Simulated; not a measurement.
# Scatterers in a linear Pt chain, part 2 of 5

Aim: how strongly do single defects scatter electrons in this chain?

DFT PBEsol, plane waves, PAW; relaxation of a chain's period (the session's first sound run).

So far. Step 2 (Relaxation of atoms and period): The cell's length comes to 2.322 Å with no moment.

## (3) The perfect wire

This step: DFT PBEsol, plane waves, PAW; channels and complex bands of a perfect chain.

At the relaxed period the Bloch states of the perfect chain are found at each energy: those that move forward count the open channels, and those that decay describe how a disturbance dies away inside the wire itself. An energy step of 0.035 eV is under the 0.039 eV that the program asks for its thermal average at 300 K.

File input.yaml:

```yaml
crystal:
  lattice:
    - [7.5, 0.0, 0.0]
    - [0.0, 7.5, 0.0]
    - [0.0, 0.0, 2.3216704952]
  atoms:
    - { symbol: Pt, position: [0.5, 0.5, 0.0] }
kpoints:
  mp_grid: { grid: [1, 1, 35] }
scf:
  occupations: { method: fermi_dirac, width: 0.05 }
hamiltonian:
  xc: pbesol
output:
  transmission:
    e_range: [-2, 2]
    de: 0.035
    kmesh: [1, 1]
    reduced_basis: true
    leads: [[0, 0]]
```

Launch:

```bash
$ dft run input.yaml --threads 4 --pin off --max-ram 8192MiB --backend cpu --events-out ev --progress --plain --runs-dir out
```

Numbers of over 12 decimals in the logs are rounded to 6 here.

What it wrote:

```text
[...]
Crystal: 1 atoms, lattice volume = 130.594 Å³
Basis set: ecut = 420 eV, 2527 PW (Γ)
Bands: 13, of which v1, the nominal top of the filled ones, is band 9 counted from 1 (8 counted from 0)
Symmetry: 16 space group operations
[...]
k-points: 18 of 35
[...]
SCF iter   1: F=—  HF=-12380.727250 eV  |F-HF|=—  |Δ(HF+E_count)|=         —  Δρ=7.01e-3  dr2=2.83e-2  ethr=1.77e-3  ⟨swp⟩=6.1  Hψ=1362  notcnv=0
[...]
SCF iter   6: F=-12380.731291 eV  HF=-12380.731291 eV  |F-HF|=7.99e-9  |Δ(HF+E_count)|=   4.15e-8  Δρ=1.58e-6  dr2=2.82e-9  ethr=5.56e-10  ⟨swp⟩=5.1  Hψ=876  notcnv=0
SCF 1 converged in 6 iterations: F = -12380.731291 eV  dr2 = 2.82e-9
[...]
transmission: 3 of 18 steps passed
transmission: 6 of 18 steps passed
[...]
transmission: 18 of 18 steps passed
SCF converged after 6 iterations
Free energy (F): -12380.731291 eV
[...]
Internal energy: -12380.723969 eV  (E = F + TS)
E sigma→0 (E₀):  -12380.727630 eV
Entropy (-TS):   -0.007322 eV (-7.322 meV/atom)
Fermi energy:    -2.849274 eV
[...]
--- Band table (eV; the first three rows and the last of 18) ---
  k-point 0: bands = [... 5 lower, -4.7320, -4.5298, -4.5256, -1.8461, -1.8461, 0.7246, 0.7246, 2.8993]
  k-point 1: bands = [... 5 lower, -4.7154, -4.5210, -4.5169, -1.9485, -1.9485, 0.8074, 0.8074, 2.9213]
  k-point 2: bands = [... 5 lower, -4.6656, -4.4949, -4.4909, -2.2220, -2.2220, 1.0250, 1.0250, 2.9873]
  k-point 17: bands = [... 5 lower, -7.2285, -3.3108, -3.3100, -2.4620, 2.3437, 6.8827, 7.7343, 7.7343]
--- Transmission ---
  basis      : 497 plane waves across, 3 finite elements along
  points     : 1, standing for a mesh of 1 x 1
  filling    : by the input's occupations and mesh, since the crystals that have channels conduct as metals do. If one of these is a semiconductor, that mesh has misplaced its level
  energies   : 115 from -2.000000 to 1.990000 eV about the Fermi level, 0.035000 eV apart; the leads are filled to 0.000000 eV, and channels, transmission and decay are at -0.005000 eV
  crystal 0  : Pt1, at the sites [0, 0], period 2.3217 Å: whole cells are its period
    offset         : up to 0.0000 Å between an atom of the period and one for which it stands
    filled         : 21.8 meV under the level at which it is neutral
    channels       : 4.000000e0 a spin
    conductance    : 5.5098e14 S/m² at 300 K; may be off by some 0.0 % by where its bands' edges are placed, 0.0 % from the distance to neutral
```

Wall time 6.4 s (4 threads of Arm Neoverse V2, shared host); peak memory 0.41 GiB.

This step gave:

| Item | Value |
| --- | --- |
| energy at zero smearing | -12380.7276 eV |
| channels at the energy nearest the Fermi level, one spin | 4 |
| conductance of the lead as this run defines it | 4.000 G₀ |
| band gap | 0 eV |

The open channels of the lead, one spin by energy, zero at the Fermi level:

```
energy (eV)  open channels of the lead, one spin
     -2.000                                    3
     -1.790                                    4
     -1.615                                    6
     -1.405                                    6
     -1.195                                    6
     -0.985                                    6
     -0.810                                    6
     -0.600                                    6
     -0.390                                    4
     -0.215                                    4
     -0.005                                    4
      0.205                                    4
      0.415                                    3
      0.590                                    3
      0.800                                    3
      1.010                                    1
      1.185                                    1
      1.395                                    1
      1.605                                    1
      1.815                                    1
```

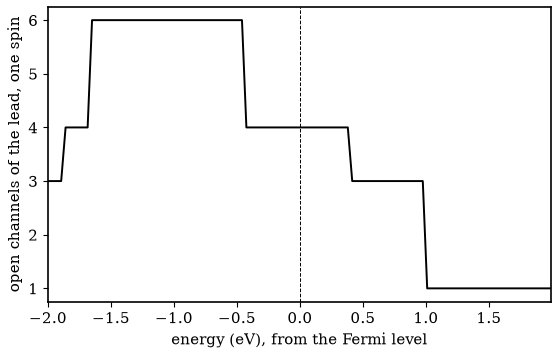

Open channels of the lead, one spin against energy.

The slowest values at each energy, most degenerate partners merged, listed up to 1.5 1/Å. Im kz of the slowest decaying states against energy, zero at the Fermi level:

```
energy (eV)  decay 1 (Å⁻¹)  decay 2 (Å⁻¹)  decay 3 (Å⁻¹)  decay 4 (Å⁻¹)
    -2.0000          0.205          0.452          0.456           1.43
    -1.7550          0.223          0.230           1.40           1.42
    -1.5100           1.38           1.40              -              -
    -1.2650           1.36           1.37              -              -
    -0.9850           1.33           1.35           1.50              -
    -0.7400           1.31           1.32           1.48              -
    -0.4950           1.28           1.30           1.45              -
    -0.2500          0.324          0.324           1.26           1.27
    -0.0050          0.460          0.460           1.23           1.25
     0.2400          0.553          0.553           1.21           1.22
     0.4850          0.126          0.623          0.623           1.18
     0.7650          0.252          0.687          0.687           1.15
     1.0100         0.0198          0.320          0.733          0.733
     1.2550          0.114          0.372          0.772          0.772
     1.5000          0.153          0.414          0.805          0.805
     1.7450          0.176          0.450          0.834          0.834
```

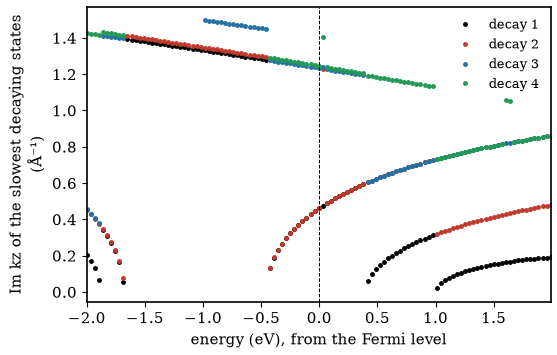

Im kz of the slowest decaying states, plotted against energy.

By hand: the program gives 5.5098 × 10^14 S/m² over the cell's cross-section of 56.25 Å² = 5.625 × 10^-19 m², so one cell conducts 3.099 × 10^-4 S. Divided by G0 = 2e²/h = 7.748 × 10^-5 S this is 4.00 G0, a resistance of 3.23 kΩ.

At the computed energy nearest the Fermi level there are 4 channels a spin, and the thermal average gives 4.00 G₀.

## (4) Relaxing the junction, 13 atoms

This step: DFT PBEsol, plane waves, PAW; relaxation of a junction in a chain, ends held.

System of this step: linear Pt chain, two Pt replaced by Sb, 3 periods apart. The cell holds 13 atoms: 11 Pt and 2 Sb. Its edges and angles: a = 7.500 Å, b = 7.500 Å, c = 30.290 Å, α = 90.0°, β = 90.0°, γ = 90.0°. Regions: held atoms, 8 atoms (8 Pt); free atoms, 5 atoms (3 Pt and 2 Sb). Vacuum lies along a and b. The structure's axis is c.

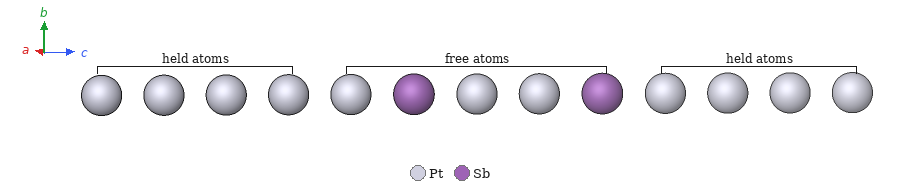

The cell of this step (platinum light grey, antimony purple).

5 atoms at the defect are free to relax, while 8 stay where the perfect chain has them, so that the ends still repeat as a lead.

File input.yaml:

```yaml
crystal:
  lattice:
    - [7.5, 0.0, 0.0]
    - [0.0, 7.5, 0.0]
    - [0.0, 0.0, 30.2897164377]
  atoms:
    - { symbol: Pt, position: [0.5, 0.5, 0.0] }
    - { symbol: Pt, position: [0.5, 0.5, 0.076648803] }
    - { symbol: Pt, position: [0.5, 0.5, 0.153297605] }
    - { symbol: Pt, position: [0.5, 0.5, 0.229946408] }
    - { symbol: Pt, position: [0.5, 0.5, 0.30659521] }
    - { symbol: Sb, position: [0.5, 0.5, 0.384135405] }
    - { symbol: Pt, position: [0.5, 0.5, 0.461675599] }
    - { symbol: Pt, position: [0.5, 0.5, 0.538324401] }
    - { symbol: Sb, position: [0.5, 0.5, 0.615864595] }
    - { symbol: Pt, position: [0.5, 0.5, 0.69340479] }
    - { symbol: Pt, position: [0.5, 0.5, 0.770053592] }
    - { symbol: Pt, position: [0.5, 0.5, 0.846702395] }
    - { symbol: Pt, position: [0.5, 0.5, 0.923351197] }
kpoints:
  mp_grid: { grid: [1, 1, 2] }
scf:
  occupations: { method: fermi_dirac, width: 0.05 }
hamiltonian:
  xc: pbesol
relax:
  constraints: [{ sites: [0, 1, 2, 3, 9, 10, 11, 12] }]
  f_tol: 0.03
  max_steps: 40
```

What it wrote:

```text
Warning: crystal.symmetry: narrowed to the stabiliser of the relax constraints — unitary ops 16 → 8; lowered at sites 4, 9 (the operations that carried what is held of a site onto what its image site leaves free; the constrained walk keeps no symmetry that its constraints do not admit)
[...]
Crystal: 13 atoms, lattice volume = 1703.797 Å³
Basis set: ecut = 420 eV, 33365 PW (Γ), exchange–correlation on 108×108×432 points (8 copies of the dense FFT grid, shifted against one another)
Bands: 137, of which v1, the nominal top of the filled ones, is band 114 counted from 1 (113 counted from 0)
Symmetry: 8 space group operations
k-points: 2
[...]
SCF iter   1: F=—  HF=-149003.116137 eV  |F-HF|=—  |Δ(HF+E_count)|=         —  Δρ=9.04e-3  dr2=2.33e0  ethr=1.77e-3  ⟨swp⟩=8.0  Hψ=1138  notcnv=0  defer=1
[...]
SCF iter  11: F=-149003.008730 eV  HF=-149003.008729 eV  |F-HF|=1.82e-7  |Δ(HF+E_count)|=   3.90e-6  Δρ=5.73e-6  dr2=8.70e-7  ethr=9.87e-9  ⟨swp⟩=4.0  Hψ=693  notcnv=0
SCF 1 converged in 11 iterations: F = -149003.008730 eV  dr2 = 8.70e-7
[...]
relax step   1: F+E_penalty+E_count = -149003.00872955 eV  Δ(F+E_penalty+E_count) = +0.000e0 eV  max|allowed force component| = 1.199e0 eV/Å  Δτ_max = 0.0000 Å  (11 SCF iters, dr2 threshold 2.25e-5 eV, accepted)
[...]
SCF iter   7: F=-149003.043255 eV  HF=-149003.043266 eV  |F-HF|=1.14e-5  |Δ(HF+E_count)|=   1.92e-6  Δρ=2.07e-5  dr2=1.66e-5  ethr=3.94e-8  ⟨swp⟩=3.0  Hψ=807  notcnv=0
SCF 2 converged in 7 iterations: F = -149003.043255 eV  dr2 = 1.66e-5
relax step   2: F+E_penalty+E_count = -149003.04325490 eV  Δ(F+E_penalty+E_count) = -3.453e-2 eV  max|allowed force component| = 1.910e-1 eV/Å  Δτ_max = 0.0404 Å  (7 SCF iters, dr2 threshold 8.98e-5 eV, accepted)
SCF iter   1: F=—  HF=-149003.047935 eV  |F-HF|=—  |Δ(HF+E_count)|=         —  Δρ=4.64e-4  dr2=2.60e-3  ethr=1.91e-5  ⟨swp⟩=3.0  Hψ=484  notcnv=0  defer=22
[...]
SCF iter   7: F=-149003.046303 eV  HF=-149003.046304 eV  |F-HF|=6.27e-7  |Δ(HF+E_count)|=   3.67e-7  Δρ=3.79e-6  dr2=6.87e-7  ethr=1.00e-9  ⟨swp⟩=4.0  Hψ=829  notcnv=0
SCF 3 converged in 7 iterations: F = -149003.046303 eV  dr2 = 6.87e-7
relax step   3: F+E_penalty+E_count = -149003.04630298 eV  Δ(F+E_penalty+E_count) = -3.048e-3 eV  max|allowed force component| = 5.157e-2 eV/Å  Δτ_max = 0.0110 Å  (7 SCF iters, dr2 threshold 2.28e-6 eV, accepted)
SCF iter   1: F=—  HF=-149003.047498 eV  |F-HF|=—  |Δ(HF+E_count)|=         —  Δρ=4.22e-5  dr2=4.00e-5  ethr=1.30e-7  ⟨swp⟩=3.0  Hψ=531  notcnv=0  defer=22
[...]
SCF iter   6: F=-149003.046372 eV  HF=-149003.046372 eV  |F-HF|=3.52e-8  |Δ(HF+E_count)|=  9.60e-10  Δρ=9.08e-7  dr2=4.65e-8  ethr=4.39e-11  ⟨swp⟩=3.0  Hψ=862  notcnv=0
SCF 4 converged in 6 iterations: F = -149003.046372 eV  dr2 = 4.65e-8
relax step   4: F+E_penalty+E_count = -149003.04637192 eV  Δ(F+E_penalty+E_count) = -6.894e-5 eV  max|allowed force component| = 2.860e-3 eV/Å  Δτ_max = 0.0016 Å  (6 SCF iters, accepted)
SCF converged after 6 iterations
Free energy (F): -149003.046372 eV
[...]
Internal energy: -149002.840104 eV  (E = F + TS)
E sigma→0 (E₀):  -149002.943238 eV
Entropy (-TS):   -0.206267 eV (-15.867 meV/atom)
Fermi energy:    -2.605023 eV
[...]
--- Forces (eV/Å), atoms counted from 1 ---
  atom   1  Pt    -0.00000000     0.00000000     0.00072873
  atom   2  Pt    -0.00000000     0.00000000    -0.08529048
  atom   3  Pt     0.00000000     0.00000000    -0.46566166
  atom   4  Pt     0.00000000     0.00000000    -0.73527371
  atom   5  Pt    -0.00000000     0.00000000     0.00286035
  atom   6  Sb     0.00000000     0.00000000    -0.00167736
  atom   7  Pt     0.00000000     0.00000000     0.00170266
  atom   8  Pt     0.00000000     0.00000000    -0.00144934
  atom   9  Sb    -0.00000000     0.00000000     0.00194811
  atom  10  Pt     0.00000000     0.00000000    -0.03139056
  atom  11  Pt     0.00000000     0.00000000     0.76212981
  atom  12  Pt    -0.00000000     0.00000000     0.46506487
  atom  13  Pt     0.00000000     0.00000000     0.08636002
  max |Σ_I F_I| component: 5.14e-5 eV/Å
--- Relaxed structure (4 steps of the walk, 4 accepted, 0 SCFs on fresh bases) ---
  F+E_penalty+E_count = -149003.04637192 eV   max|allowed force component| = 2.860e-3 eV/Å
  atoms:
    - { symbol: Pt, position: [0.5, 0.5, 0.0] }
    - { symbol: Pt, position: [0.5, 0.5, 0.076648803] }
    - { symbol: Pt, position: [0.5, 0.5, 0.153297605] }
    - { symbol: Pt, position: [0.5, 0.5, 0.229946408] }
    - { symbol: Pt, position: [0.5, 0.5, 0.306649] }
    - { symbol: Sb, position: [0.5, 0.5, 0.383719] }
    - { symbol: Pt, position: [0.5, 0.5, 0.460638] }
    - { symbol: Pt, position: [0.5, 0.5, 0.539407] }
    - { symbol: Sb, position: [0.5, 0.5, 0.616329] }
    - { symbol: Pt, position: [0.5, 0.5, 0.69340479] }
    - { symbol: Pt, position: [0.5, 0.5, 0.770053592] }
    - { symbol: Pt, position: [0.5, 0.5, 0.846702395] }
    - { symbol: Pt, position: [0.5, 0.5, 0.923351197] }
```

Elapsed: 23 s, on 4 threads; peak memory 2.3 GiB.

The steps of the relaxation:

```
step  energy less that of the first step (eV)  largest force component (eV/Å)
   1                                   0.0000                          1.1986
   2                                  -0.0345                          0.1910
   3                                  -0.0376                          0.0516
   4                                  -0.0376                          0.0029
```

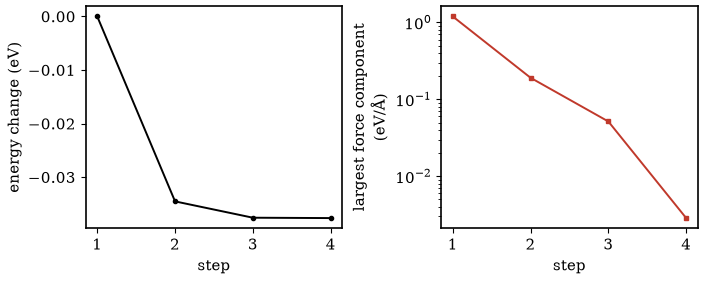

Energy and largest force along the relaxation.

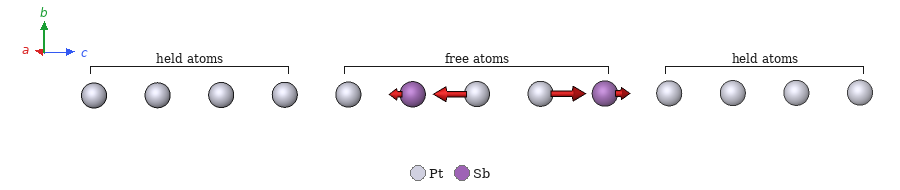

Displacements in the relaxation, exaggerated; the longest in the cell stands for 0.03 Å.

The atoms that moved most (Å):

```
atom     dx     dy      dz  length
 Pt8  0.000  0.000   0.033   0.033
 Pt7  0.000  0.000  -0.031   0.031
 Sb9  0.000  0.000   0.014   0.014
 Sb6  0.000  0.000  -0.013   0.013
```

This step gave:

| Quantity | Value |
| --- | --- |
| energy at zero smearing | -149002.9432 eV |

The largest force component on a free atom ends at 0.003 eV/Å, under the limit of 0.03. The first Sb ends nearest to Pt at 2.33 Å and Pt at 2.33 Å.

[end of part 2 of 5]

[Logs are printed without paths, hosts, clocks, repeated set-up lines and the standing remarks that a program may print on its own settings, such as how far it seeks lower states.]

[Hosts, paths, dates, database ids (printed as entryN), source tags and the programs' standing remarks are cut or masked in the printed files.]
